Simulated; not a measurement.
# CsAg2: a trial structure relaxed, part 2 of 2

Where does this trial cell of CsAg2 go when cell and atoms are let free?

DFT PBE, scalar-relativistic, plane waves, PAW.

**4. Final relaxation**

The end of the coarse run is made exact in the group found at a tolerance of 0.06 Å and reduced to its primitive cell, now 3 atoms.

Contents of input.yaml:

```yaml
crystal:
  lattice:
    - [-1.7898501341, 2.9874846198, 4.9702961791]
    - [1.7898501341, -2.9874846198, 4.9702961791]
    - [1.7898501341, 2.9874846198, -4.9702961791]
  atoms:
    - { symbol: Cs, position: [0.0, 0.5, 0.5] }
    - { symbol: Ag, position: [0.3602388607, 0.8602388607, 0.5] }
    - { symbol: Ag, position: [0.6397611393, 0.1397611393, 0.5] }
basis:
  ecutwfc: 420
kpoints:
  mp_grid: { grid: [16, 16, 16] }
hamiltonian:
  xc: pbe
scf:
  occupations: { method: gaussian, width: 0.1 }
output:
  forces: true
  stress: true
  eigenvalues: true
relax:
  adjacent_minimum: "off"
  f_tol: 0.01
  max_steps: 80
  cell: { stress_tol: 0.05 }
```

Command:

```console
> dft run input.yaml --threads 1 --pin off --max-ram 2560MiB --backend cpu --events-out ev --progress --plain --runs-dir out
```

The log of the run:

```text
Warning: RAYON_NUM_THREADS=1 ignored (pool sized by the plan → 1); use --threads N
[... 9 set-up lines as earlier in the session ...]
Crystal: 3 atoms, lattice volume = 106.308 Å³
Basis set: ecut = 420 eV, 2061 PW (Γ), exchange–correlation on 90×90×90 points (8 copies of the dense FFT grid, shifted against one another)
Bands: 29, of which v1, the nominal top of the filled ones, is band 24 counted from 1 (23 counted from 0)
Symmetry: 8 space group operations
Space group: Immm (ITA 71), of the structure as read, at distance tolerance 4.7e-5 Å
k-points: 621 of 4096
[... 8 set-up lines as earlier in the session ...]
SCF iter   1: F=—  HF=-20850.755419 eV  |F-HF|=—  |Δ(HF+E_count)|=         —  Δρ=1.71e-3  dr2=4.58e-3  ethr=1.77e-3  ⟨swp⟩=6.5  Hψ=75726  notcnv=0
preconditioner: auto → Kerker (q_TF=auto, 2.381 Å⁻¹)  [metal: Δε(μ)=0.011 eV  Ē_g=7.831 eV  σ=0.100 eV  W_gap=0.06  n_scr=20 (ndim 8)  ℏωp=19.4 eV  f_vac=0.013  D(μ)=0.76/eV (n_scr^D=0)]
SCF iter   2: F=—  HF=-20850.756811 eV  |F-HF|=—  |Δ(HF+E_count)|=   1.39e-3  Δρ=8.22e-4  dr2=1.13e-3  ethr=9.75e-6  ⟨swp⟩=2.1  Hψ=31044  notcnv=0
SCF iter   3: F=—  HF=-20850.757102 eV  |F-HF|=—  |Δ(HF+E_count)|=   2.92e-4  Δρ=3.94e-4  dr2=2.86e-4  ethr=2.39e-6  ⟨swp⟩=2.1  Hψ=24956  notcnv=0
SCF iter   4: F=—  HF=-20850.757226 eV  |F-HF|=—  |Δ(HF+E_count)|=   1.24e-4  Δρ=1.32e-4  dr2=3.54e-5  ethr=6.09e-7  ⟨swp⟩=2.0  Hψ=26330  notcnv=0
SCF iter   5: F=—  HF=-20850.757299 eV  |F-HF|=—  |Δ(HF+E_count)|=   7.24e-5  Δρ=4.98e-5  dr2=6.46e-6  ethr=7.53e-8  ⟨swp⟩=2.0  Hψ=26330  notcnv=0
SCF iter   6: F=—  HF=-20850.757299 eV  |F-HF|=—  |Δ(HF+E_count)|=   4.14e-7  Δρ=1.86e-5  dr2=1.30e-6  ethr=1.37e-8  ⟨swp⟩=2.1  Hψ=26248  notcnv=0
SCF iter   7: F=—  HF=-20850.757299 eV  |F-HF|=—  |Δ(HF+E_count)|=   2.55e-7  Δρ=8.57e-6  dr2=2.55e-7  ethr=2.76e-9  ⟨swp⟩=2.0  Hψ=26338  notcnv=0
SCF iter   8: F=-20850.757299 eV  HF=-20850.757299 eV  |F-HF|=2.92e-9  |Δ(HF+E_count)|=   6.21e-8  Δρ=2.45e-6  dr2=1.05e-8  ethr=2.13e-10  ⟨swp⟩=8.8  Hψ=74069  notcnv=0
SCF 1 converged in 8 iterations: F = -20850.757299 eV  dr2 = 1.05e-8
relax step   1: F+E_penalty+E_count = -20850.75729893 eV  Δ(F+E_penalty+E_count) = +0.000e0 eV  max|allowed force component| = 1.472e-2 eV/Å  Δτ_max = 0.0000 Å  P = +0.060 GPa  Ω = 106.308 Å³  (8 SCF iters, dr2 threshold 1.00e-7 eV, accepted)
Crystal: 3 atoms, lattice volume = 106.528 Å³
Basis set: ecut = 420 eV, 2083 PW (Γ), exchange–correlation on 90×90×90 points (8 copies of the dense FFT grid, shifted against one another)
Initial density: handed on by an earlier stage of this run
Initial wavefunctions: those handed on with the density
iter 1 solved again at ethr=3.01e-7 eV; its pass at ethr=3.10e-3 eV (dr2=1.41e-4 eV) is discarded
SCF iter   1: F=—  HF=-20850.758894 eV  |F-HF|=—  |Δ(HF+E_count)|=         —  Δρ=3.21e-4  dr2=1.42e-4  ethr=3.01e-7  ⟨swp⟩=2.8  Hψ=101545  notcnv=0
preconditioner: auto → Kerker (q_TF=auto, 2.380 Å⁻¹)  [metal: Δε(μ)=0.009 eV  Ē_g=7.806 eV  σ=0.100 eV  W_gap=0.05  n_scr=20 (ndim 8)  ℏωp=19.4 eV  f_vac=0.013  D(μ)=0.77/eV (n_scr^D=0)]
SCF iter   2: F=—  HF=-20850.758868 eV  |F-HF|=—  |Δ(HF+E_count)|=   2.60e-5  Δρ=1.84e-4  dr2=4.52e-5  ethr=3.01e-7  ⟨swp⟩=1.0  Hψ=18011  notcnv=0
SCF iter   3: F=—  HF=-20850.758862 eV  |F-HF|=—  |Δ(HF+E_count)|=   6.13e-6  Δρ=4.24e-5  dr2=2.64e-6  ethr=9.62e-8  ⟨swp⟩=2.0  Hψ=25167  notcnv=0
SCF iter   4: F=—  HF=-20850.758862 eV  |F-HF|=—  |Δ(HF+E_count)|=   3.17e-7  Δρ=2.45e-5  dr2=7.67e-7  ethr=5.63e-9  ⟨swp⟩=2.0  Hψ=29116  notcnv=0
SCF iter   5: F=-20850.758863 eV  HF=-20850.758863 eV  |F-HF|=2.32e-8  |Δ(HF+E_count)|=   1.07e-7  Δρ=9.77e-6  dr2=1.33e-7  ethr=3.31e-10  ⟨swp⟩=3.0  Hψ=70202  notcnv=0
SCF 2 converged in 5 iterations: F = -20850.758863 eV  dr2 = 1.33e-7
relax step   2: F+E_penalty+E_count = -20850.75886252 eV  Δ(F+E_penalty+E_count) = -1.564e-3 eV  max|allowed force component| = 7.586e-3 eV/Å  Δτ_max = 0.0051 Å  P = +0.016 GPa  Ω = 106.528 Å³  energy of the carried Pulay correction = -3.470e-5 eV  (5 SCF iters, dr2 threshold 1.56e-7 eV, accepted)
Crystal: 3 atoms, lattice volume = 106.449 Å³
Basis set: ecut = 420 eV, 2091 PW (Γ), exchange–correlation on 90×90×90 points (8 copies of the dense FFT grid, shifted against one another)
iter 1 solved again at ethr=2.30e-6 eV; its pass at ethr=3.10e-3 eV (dr2=1.08e-3 eV) is discarded
SCF iter   1: F=—  HF=-20850.760837 eV  |F-HF|=—  |Δ(HF+E_count)|=         —  Δρ=7.89e-4  dr2=1.02e-3  ethr=2.30e-6  ⟨swp⟩=2.0  Hψ=99730  notcnv=0
preconditioner: auto → Kerker (q_TF=auto, 2.381 Å⁻¹)  [metal: Δε(μ)=0.018 eV  Ē_g=7.796 eV  σ=0.100 eV  W_gap=0.10  n_scr=20 (ndim 8)  ℏωp=19.4 eV  f_vac=0.012  D(μ)=0.83/eV (n_scr^D=0)]
SCF iter   2: F=—  HF=-20850.760685 eV  |F-HF|=—  |Δ(HF+E_count)|=   1.52e-4  Δρ=4.64e-4  dr2=3.65e-4  ethr=2.17e-6  ⟨swp⟩=1.0  Hψ=18018  notcnv=0
SCF iter   3: F=—  HF=-20850.760636 eV  |F-HF|=—  |Δ(HF+E_count)|=   4.92e-5  Δρ=1.18e-4  dr2=2.34e-5  ethr=7.77e-7  ⟨swp⟩=2.1  Hψ=25609  notcnv=0
SCF iter   4: F=—  HF=-20850.760704 eV  |F-HF|=—  |Δ(HF+E_count)|=   6.80e-5  Δρ=6.43e-5  dr2=5.94e-6  ethr=4.97e-8  ⟨swp⟩=2.1  Hψ=26099  notcnv=0
SCF iter   5: F=—  HF=-20850.760705 eV  |F-HF|=—  |Δ(HF+E_count)|=   6.49e-7  Δρ=2.37e-5  dr2=1.12e-6  ethr=1.26e-8  ⟨swp⟩=2.0  Hψ=26962  notcnv=0
SCF iter   6: F=—  HF=-20850.760705 eV  |F-HF|=—  |Δ(HF+E_count)|=   4.22e-9  Δρ=1.19e-5  dr2=2.33e-7  ethr=2.38e-9  ⟨swp⟩=2.0  Hψ=26940  notcnv=0
SCF iter   7: F=-20850.760705 eV  HF=-20850.760705 eV  |F-HF|=1.02e-8  |Δ(HF+E_count)|=   2.15e-8  Δρ=3.12e-6  dr2=2.92e-8  ethr=2.24e-10  ⟨swp⟩=4.1  Hψ=59306  notcnv=0
SCF 3 converged in 7 iterations: F = -20850.760705 eV  dr2 = 2.92e-8
relax step   3: F+E_penalty+E_count = -20850.76070460 eV  Δ(F+E_penalty+E_count) = -1.842e-3 eV  max|allowed force component| = 2.764e-3 eV/Å  Δτ_max = 0.0069 Å  P = -0.050 GPa  Ω = 106.449 Å³  energy of the carried Pulay correction = -2.229e-5 eV  (7 SCF iters, dr2 threshold 1.05e-7 eV, accepted)
Crystal: 3 atoms, lattice volume = 106.080 Å³
iter 1 solved again at ethr=3.08e-7 eV; its pass at ethr=3.10e-3 eV (dr2=1.45e-4 eV) is discarded
SCF iter   1: F=—  HF=-20850.760888 eV  |F-HF|=—  |Δ(HF+E_count)|=         —  Δρ=2.75e-4  dr2=1.37e-4  ethr=3.08e-7  ⟨swp⟩=2.1  Hψ=86388  notcnv=0
preconditioner: auto → Kerker (q_TF=auto, 2.382 Å⁻¹)  [metal: Δε(μ)=0.005 eV  Ē_g=7.805 eV  σ=0.100 eV  W_gap=0.03  n_scr=20 (ndim 8)  ℏωp=19.4 eV  f_vac=0.011  D(μ)=0.85/eV (n_scr^D=0)]
SCF iter   2: F=—  HF=-20850.760861 eV  |F-HF|=—  |Δ(HF+E_count)|=   2.71e-5  Δρ=1.32e-4  dr2=3.54e-5  ethr=2.91e-7  ⟨swp⟩=2.2  Hψ=23362  notcnv=0
SCF iter   3: F=—  HF=-20850.760855 eV  |F-HF|=—  |Δ(HF+E_count)|=   6.32e-6  Δρ=6.16e-5  dr2=1.28e-5  ethr=7.54e-8  ⟨swp⟩=1.2  Hψ=18135  notcnv=0
SCF iter   4: F=—  HF=-20850.760909 eV  |F-HF|=—  |Δ(HF+E_count)|=   5.45e-5  Δρ=2.77e-5  dr2=1.61e-6  ethr=2.73e-8  ⟨swp⟩=2.1  Hψ=24835  notcnv=0
SCF iter   5: F=—  HF=-20850.760909 eV  |F-HF|=—  |Δ(HF+E_count)|=   3.41e-7  Δρ=1.43e-5  dr2=2.89e-7  ethr=3.43e-9  ⟨swp⟩=2.0  Hψ=27050  notcnv=0
SCF iter   6: F=—  HF=-20850.760909 eV  |F-HF|=—  |Δ(HF+E_count)|=   2.34e-8  Δρ=3.69e-6  dr2=2.47e-8  ethr=6.15e-10  ⟨swp⟩=2.0  Hψ=27096  notcnv=0
SCF iter   7: F=-20850.760909 eV  HF=-20850.760909 eV  |F-HF|=2.40e-10  |Δ(HF+E_count)|=   2.50e-9  Δρ=8.68e-7  dr2=1.43e-9  ethr=3.06e-11  ⟨swp⟩=4.1  Hψ=59420  notcnv=0
SCF 4 converged in 7 iterations: F = -20850.760909 eV  dr2 = 1.43e-9
relax step   4: F+E_penalty+E_count = -20850.76090902 eV  Δ(F+E_penalty+E_count) = -2.044e-4 eV  max|allowed force component| = 1.909e-3 eV/Å  Δτ_max = 0.0019 Å  P = -0.032 GPa  Ω = 106.080 Å³  energy of the carried Pulay correction = +3.590e-5 eV  (7 SCF iters, dr2 threshold 1.44e-8 eV, accepted)
Crystal: 3 atoms, lattice volume = 105.648 Å³
iter 1 solved again at ethr=2.04e-7 eV; its pass at ethr=3.10e-3 eV (dr2=9.59e-5 eV) is discarded
SCF iter   1: F=—  HF=-20850.761017 eV  |F-HF|=—  |Δ(HF+E_count)|=         —  Δρ=2.86e-4  dr2=1.44e-4  ethr=2.04e-7  ⟨swp⟩=2.1  Hψ=86314  notcnv=0
preconditioner: auto → Kerker (q_TF=auto, 2.384 Å⁻¹)  [metal: Δε(μ)=0.020 eV  Ē_g=7.813 eV  σ=0.100 eV  W_gap=0.11  n_scr=20 (ndim 8)  ℏωp=19.5 eV  f_vac=0.011  D(μ)=0.86/eV (n_scr^D=0)]
SCF iter   2: F=—  HF=-20850.760990 eV  |F-HF|=—  |Δ(HF+E_count)|=   2.71e-5  Δρ=1.31e-4  dr2=3.31e-5  ethr=2.04e-7  ⟨swp⟩=2.0  Hψ=25015  notcnv=0
SCF iter   3: F=—  HF=-20850.760980 eV  |F-HF|=—  |Δ(HF+E_count)|=   9.51e-6  Δρ=6.09e-5  dr2=1.23e-5  ethr=7.05e-8  ⟨swp⟩=1.5  Hψ=18289  notcnv=0
SCF iter   4: F=—  HF=-20850.760971 eV  |F-HF|=—  |Δ(HF+E_count)|=   9.57e-6  Δρ=2.57e-5  dr2=1.76e-6  ethr=2.61e-8  ⟨swp⟩=2.1  Hψ=24273  notcnv=0
SCF iter   5: F=—  HF=-20850.761034 eV  |F-HF|=—  |Δ(HF+E_count)|=   6.34e-5  Δρ=1.18e-5  dr2=2.66e-7  ethr=3.74e-9  ⟨swp⟩=2.0  Hψ=26620  notcnv=0
SCF iter   6: F=—  HF=-20850.761034 eV  |F-HF|=—  |Δ(HF+E_count)|=   2.54e-8  Δρ=3.49e-6  dr2=2.40e-8  ethr=5.66e-10  ⟨swp⟩=2.0  Hψ=27095  notcnv=0
SCF iter   7: F=-20850.761034 eV  HF=-20850.761034 eV  |F-HF|=2.87e-10  |Δ(HF+E_count)|=   4.92e-9  Δρ=1.26e-6  dr2=2.02e-9  ethr=1.40e-11  ⟨swp⟩=4.6  Hψ=62653  notcnv=0
SCF 5 converged in 7 iterations: F = -20850.761034 eV  dr2 = 2.02e-9
relax step   5: F+E_penalty+E_count = -20850.76103405 eV  Δ(F+E_penalty+E_count) = -1.250e-4 eV  max|allowed force component| = 6.350e-4 eV/Å  Δτ_max = 0.0027 Å  P = -0.001 GPa  Ω = 105.648 Å³  energy of the carried Pulay correction = +1.046e-4 eV  (7 SCF iters, dr2 threshold 6.60e-9 eV, accepted)
Initial wavefunctions: pseudopotential atomic-orbital guess (no wavefunctions were taken with the density)
iter 1 solved again at ethr=1.74e-7 eV; its pass at ethr=3.10e-3 eV (dr2=8.18e-5 eV) is discarded
SCF iter   1: F=—  HF=-20850.760830 eV  |F-HF|=—  |Δ(HF+E_count)|=         —  Δρ=4.50e-5  dr2=3.22e-7  ethr=1.74e-7  ⟨swp⟩=3.2  Hψ=123650  notcnv=0
preconditioner: auto → Kerker (q_TF=auto, 2.384 Å⁻¹)  [metal: Δε(μ)=0.019 eV  Ē_g=7.820 eV  σ=0.100 eV  W_gap=0.11  n_scr=20 (ndim 8)  ℏωp=19.5 eV  f_vac=0.011  D(μ)=0.86/eV (n_scr^D=0)]
SCF iter   2: F=—  HF=-20850.760892 eV  |F-HF|=—  |Δ(HF+E_count)|=   6.24e-5  Δρ=2.30e-5  dr2=8.45e-8  ethr=6.85e-10  ⟨swp⟩=2.0  Hψ=27125  notcnv=0
SCF iter   3: F=—  HF=-20850.760893 eV  |F-HF|=—  |Δ(HF+E_count)|=   7.98e-7  Δρ=3.13e-6  dr2=5.22e-9  ethr=1.80e-10  ⟨swp⟩=2.0  Hψ=28902  notcnv=0
SCF iter   4: F=—  HF=-20850.760893 eV  |F-HF|=—  |Δ(HF+E_count)|=   3.23e-9  Δρ=6.65e-7  dr2=4.34e-10  ethr=1.11e-11  ⟨swp⟩=2.0  Hψ=30859  notcnv=0
SCF iter   5: F=—  HF=-20850.760893 eV  |F-HF|=—  |Δ(HF+E_count)|=  3.02e-10  Δρ=2.12e-7  dr2=1.21e-10  ethr=1.00e-12  ⟨swp⟩=2.4  Hψ=27451  notcnv=0
SCF iter   6: F=-20850.760893 eV  HF=-20850.760893 eV  |F-HF|=3.64e-12  |Δ(HF+E_count)|=  1.82e-11  Δρ=7.26e-8  dr2=1.86e-11  ethr=1.00e-12  ⟨swp⟩=5.0  Hψ=82752  notcnv=0
SCF 6 converged in 6 iterations: F = -20850.760893 eV  dr2 = 1.86e-11
relax step   6: F+E_penalty+E_count = -20850.76089320 eV  Δ(F+E_penalty+E_count) = +1.409e-4 eV  max|allowed force component| = 5.865e-4 eV/Å  Δτ_max = 0.0000 Å  P = -0.002 GPa  Ω = 105.648 Å³  stress off target by 7.35e-3 GPa  SCF on the basis re-selected at this cell (its energy is not comparable with the rows above)  (6 SCF iters)
basis re-selected at this cell: Δ(F+E_penalty+E_count) = +1.409e-4 eV, ΔP = -0.000 GPa vs the last step (what re-selecting the basis moved, of the pressure what is left beyond the Pulay correction that the steps carried, after the strain that the cell walked since its last selection, with what the two solves' SCF thresholds leave and, on support functions, any second-order correction that the steps lacked; it is no measure of the basis error at this ecutwfc). This SCF's stress stands 7.35e-3 GPa from its target on what of the cell is left free (relax.cell.stress_tol is 5.00e-2 GPa) and its largest allowed force component is 5.86e-4 eV/Å (relax.f_tol is 1.00e-2 eV/Å): within both
SCF converged after 6 iterations
Free energy (F): -20850.760893 eV
Harris-Foulkes:  -20850.760893 eV  (|F-HF|=3.64e-12)
Internal energy: -20850.756616 eV  (E = F + TS)
E sigma→0 (E₀):  -20850.758755 eV
Entropy (-TS):   -0.004277 eV (-1.426 meV/atom)
Fermi energy:    7.656418 eV
--- Per-component energies (eV) ---
  E_band       = -839.110113
  E_kinetic    = 1199.233461
  E_local      = -7353.821526  (includes V_loc(G=0)·N_el)
  E_nonlocal   = 192.053884
  E_hartree    = 3283.155874
  E_xc         = -541.943876
  E_vxc        = -593.093388  (∫ρ·V_xc dr)
  E_paw        = -12873.908678  (= ΣΔE_a)
  E_vpaw       = -849.795016  (= ΣTr[D̂ρ^β])
  E_aug_tail   = 0.000621  (compensation charges beyond the density's cutoff)
  E_ewald      = -4755.526377
  E_smearing   = -0.004277  (= −TS)
  E_closure    = -0.000000  (closes the sum)
  Σ components = -20850.760893   (vs F -20850.760893, Δ=0.00e0)
--- Forces (eV/Å), atoms counted from 1 ---
  atom   1  Cs     0.00000000     0.00000000     0.00000000
  atom   2  Ag     0.00000000     0.00000000    -0.00058647
  atom   3  Ag     0.00000000    -0.00000000     0.00058647
  max |Σ_I F_I| component: 1.39e-17 eV/Å
--- Stress (GPa, compression-positive) ---
        0.003349      -0.000000      -0.000000
       -0.000000      -0.007349       0.000000
       -0.000000       0.000000      -0.001408
  P = ⅓ Tr σ = -0.0018 GPa (-0.018 kbar)
--- Band table (eV; the first three rows and the last of 621) ---
  k-point 0: bands = ["-83.5667", "-83.5617", "-47.1098", "-47.0775", "-47.0722", "-47.0432", "-47.0195", "-47.0139", "-14.9147", "-1.7831", "-1.7522", "-0.5004", "3.3236", "3.6898", "3.8177", "3.8221", "4.0091", "4.1053", "4.1653", "4.1963", "4.3570", "4.4057", "4.5317", "8.5274", "8.9651", "8.9991", "10.4488", "12.3805", "14.1663"]
  k-point 1: bands = ["-83.5667", "-83.5617", "-47.1098", "-47.0775", "-47.0721", "-47.0432", "-47.0198", "-47.0142", "-14.9016", "-1.7687", "-1.7403", "-0.6275", "3.3279", "3.7256", "3.8077", "3.8456", "3.9923", "4.1431", "4.1856", "4.1887", "4.3501", "4.4071", "4.5248", "8.6092", "8.6449", "9.4557", "10.6512", "12.1794", "13.6910"]
  k-point 2: bands = ["-83.5667", "-83.5617", "-47.1097", "-47.0775", "-47.0721", "-47.0431", "-47.0206", "-47.0150", "-14.8640", "-1.7274", "-1.7047", "-0.9672", "3.3375", "3.7683", "3.8072", "3.9101", "3.9617", "4.1117", "4.1643", "4.3364", "4.4023", "4.4147", "4.5058", "8.4395", "8.8339", "10.0524", "11.1745", "11.7679", "12.9045"]
  k-point 620: bands = ["-83.5667", "-83.5617", "-47.1095", "-47.0781", "-47.0716", "-47.0435", "-47.0197", "-47.0138", "-14.9122", "-1.8765", "-1.7628", "-0.4999", "3.2557", "3.5989", "3.6233", "3.9018", "3.9688", "4.2487", "4.2741", "4.3245", "4.4428", "4.5723", "5.2079", "6.3910", "9.7072", "10.0727", "10.8367", "11.4314", "14.9777"]
--- Relaxed structure (5 steps of the walk, 5 accepted, 1 SCFs on fresh bases) ---
  F+E_penalty+E_count = -20850.76089320 eV   max|allowed force component| = 5.865e-4 eV/Å   (the final SCF, on the basis selected at the relaxed cell)
  cell:  # Å, volume = 105.6475 Å³
    - [-1.7441150213950425, 3.028008349703407, 5.001119037161519]
    - [1.7441150213950425, -3.028008349703407, 5.001119037161519]
    - [1.7441150213950425, 3.028008349703407, -5.001119037161519]
  atoms:
    - { symbol: Cs, position: [7.271211033289288e-21, 0.5, 0.5] }
    - { symbol: Ag, position: [0.3609846141128926, 0.8609846141128925, 0.5] }
    - { symbol: Ag, position: [0.6390153858871074, 0.1390153858871074, 0.49999999999999994] }
```

Wall time 2.5 min (1 thread of AMD EPYC 9R45 (Zen 5), shared host); peak memory 1.5 GiB.

The steps of the relaxation:

```csv
step,energy from step 1 (eV/cell),largest force component (eV/Å),pressure (GPa),volume (Å³)
1,0.0000,0.0147,0.06,106.31
2,-0.0016,0.0076,0.02,106.53
3,-0.0034,0.0028,-0.05,106.45
4,-0.0036,0.0019,-0.03,106.08
5,-0.0037,0.0006,0.00,105.65
6,-0.0036,0.0006,0.00,105.65
```

Step 1 is the start. Step 6 repeats the geometry before it on a plane-wave basis chosen anew for that cell, so its energy need not be comparable with the rows above.

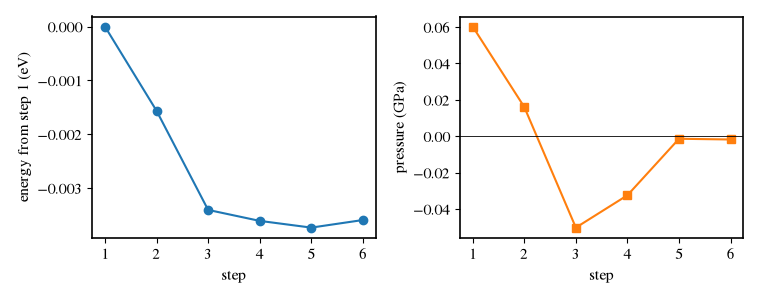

Energy and pressure along the relaxation.

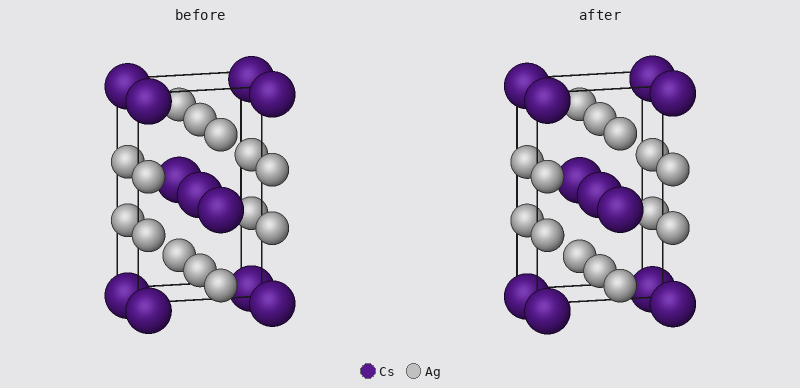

Before and after, at one scale. The change is too small to see at this scale.

Lengths and angles in the start's conventional setting:

|  | before | after | change |
| --- | --- | --- | --- |
| a (Å) | 3.580 | 3.488 | -2.6 % |
| b (Å) | 5.975 | 6.056 | +1.4 % |
| c (Å) | 9.941 | 10.002 | +0.6 % |
| volume (Å³/atom) | 35.44 | 35.22 | -0.6 % |
| shortest distance (Å) | 2.779 | 2.781 | +0.1 % |
| space group (0.01 Å) | Immm | Immm | same |

The run keeps the 8 symmetry operations of the start, so it could not have lowered the symmetry.

**5. Changing settings: lower_state_search standard**

Contents of input.yaml:

```yaml
crystal:
  lattice:
    - [-1.7441150214, 3.0280083497, 5.0011190372]
    - [1.7441150214, -3.0280083497, 5.0011190372]
    - [1.7441150214, 3.0280083497, -5.0011190372]
  atoms:
    - { symbol: Cs, position: [0.0, 0.5, 0.5] }
    - { symbol: Ag, position: [0.3609846141, 0.8609846141, 0.5] }
    - { symbol: Ag, position: [0.6390153859, 0.1390153859, 0.5] }
basis:
  ecutwfc: 420
kpoints:
  mp_grid: { grid: [16, 16, 16] }
hamiltonian:
  xc: pbe
scf:
  occupations: { method: gaussian, width: 0.1 }
  lower_state_search: standard
output:
  forces: true
  eigenvalues: true
  stress: true
```

Command:

```console
> dft run input.yaml --threads 1 --pin off --max-ram 2560MiB --backend cpu --events-out ev --progress --plain --runs-dir out
```

The log of the run (excerpt; [...] marks lines left out):

```text
Warning: RAYON_NUM_THREADS=1 ignored (pool sized by the plan → 1); use --threads N
[...]
[... 4 set-up lines as earlier in the session ...]
[...]
Crystal: 3 atoms, lattice volume = 105.648 Å³
Basis set: ecut = 420 eV, 2083 PW (Γ), exchange–correlation on 90×90×90 points (8 copies of the dense FFT grid, shifted against one another)
Bands: 29, of which v1, the nominal top of the filled ones, is band 24 counted from 1 (23 counted from 0)
[... 2 set-up lines as earlier in the session ...]
k-points: 621 of 4096
[...]
SCF iter   1: F=—  HF=-20850.759194 eV  |F-HF|=—  |Δ(HF+E_count)|=         —  Δρ=1.75e-3  dr2=5.17e-3  ethr=1.77e-3  ⟨swp⟩=6.5  Hψ=75967  notcnv=0
[...]
SCF iter   8: F=-20850.760893 eV  HF=-20850.760893 eV  |F-HF|=3.69e-9  |Δ(HF+E_count)|=   7.32e-8  Δρ=2.76e-6  dr2=1.45e-8  ethr=2.13e-10  ⟨swp⟩=8.9  Hψ=75791  notcnv=0
[...]
SCF converged after 8 iterations
Free energy (F): -20850.760893 eV
[...]
E sigma→0 (E₀):  -20850.758755 eV
Entropy (-TS):   -0.004277 eV (-1.426 meV/atom)
Fermi energy:    7.656412 eV
[...]
--- Forces (eV/Å), atoms counted from 1 ---
  atom   1  Cs    -0.00000000     0.00000000     0.00000000
  atom   2  Ag    -0.00000000     0.00000000    -0.00061588
  atom   3  Ag     0.00000000    -0.00000000     0.00061588
[...]
--- Stress (GPa, compression-positive) ---
        0.003397      -0.000000      -0.000000
       -0.000000      -0.007288       0.000000
       -0.000000       0.000000      -0.001416
  P = ⅓ Tr σ = -0.0018 GPa (-0.018 kbar)
--- Band table (eV; the first three rows and the last of 621) ---
[...]
```

Wall time 27 s (1 thread of AMD EPYC 9R45 (Zen 5), shared host); peak memory 1.4 GiB.

```tsv
run	ending	energy change	pressure (GPa)	gap (eV)	force (eV/Å)	cycles	time
step 4	converged	0	0.0	0.00	0.00	-	2.5 min
variant	converged	0.0 meV/atom	0.0	0.00	0.00	8	27 s
```

The changed input (search for lower states) leaves the energy the same to the digits printed.

**6. Outcome**

What follows sums up all 2 parts. Changes of volume or cell count from the first structure of part 1.

| quantity | value |
| --- | --- |
| symmetry at the end (tolerance 0.05 Å) | space group Immm (No. 71) |
| conventional cell | a = 3.488 Å, b = 6.056 Å, c = 10.002 Å, α = 90.00°, β = 90.00°, γ = 90.00° |
| volume | 35.22 Å³/atom |
| energy over the elements | +0.37 eV/atom |
| gap on the mesh | none (metal) |

What this shows: The symmetry goes from space group Pnn2 (No. 34) to space group Immm (No. 71), and the volume per atom grows by 33.2 % from the first guess. The formation energy is positive, so the separate elements lie lower. No finished test with a distortion of lower symmetry is shown, so the end may be a saddle point.
